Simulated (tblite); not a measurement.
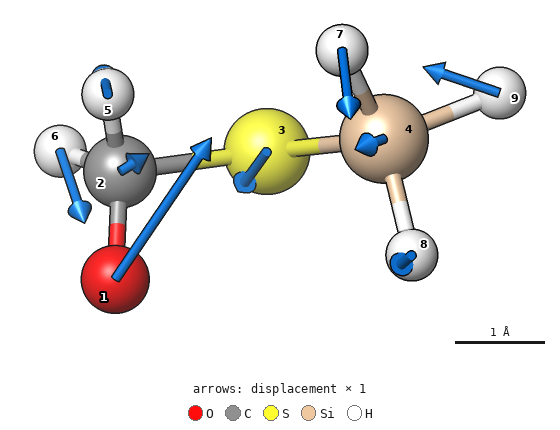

A relaxation of CH₅OSSi (multiplicity 2). The starting structure is drawn; blue arrows show the displacements, at their true length. The two geometries are superimposed by the best rigid fit.

Style: ball-and-stick. Shown at a tilt.

All numbers below come from tblite, GFN2-xTB geometry optimisation, gas phase. 

### What happened in the run?

The atom that moves furthest after the best rigid fit is O1 (2.01 Å). Largest moves by element: O 2.01 Å, H 1.20 Å, S 0.99 Å, Si 0.51 Å, C 0.43 Å. Near-neighbour distances that change, for instance: O1–Si4 3.446 → 1.634 Å, S3–Si4 2.153 → 3.199 Å, C2–S3 1.839 → 1.795 Å, O1–C2 1.321 → 1.365 Å. New bonds form, among them: O1–Si4 (3.45 → 1.63 Å). Bonds break, among them: S3–Si4 (2.15 → 3.20 Å). Among the angles between lasting bonds that change: O1–C2–H5 120.6° → 109.8°, H7–Si4–H9 105.8° → 114.3°, O1–C2–H6 117.6° → 109.9°. Over 139 geometry steps the energy falls by 211.0 kJ/mol.

Time and hardware: the GFN2-xTB geometry optimisation behind this (9 atoms in its input) needed 0.36 s of wall time on one thread of AMD EPYC 9B45, with a peak memory of 0.18 GiB. The host was shared, so the time is rough.
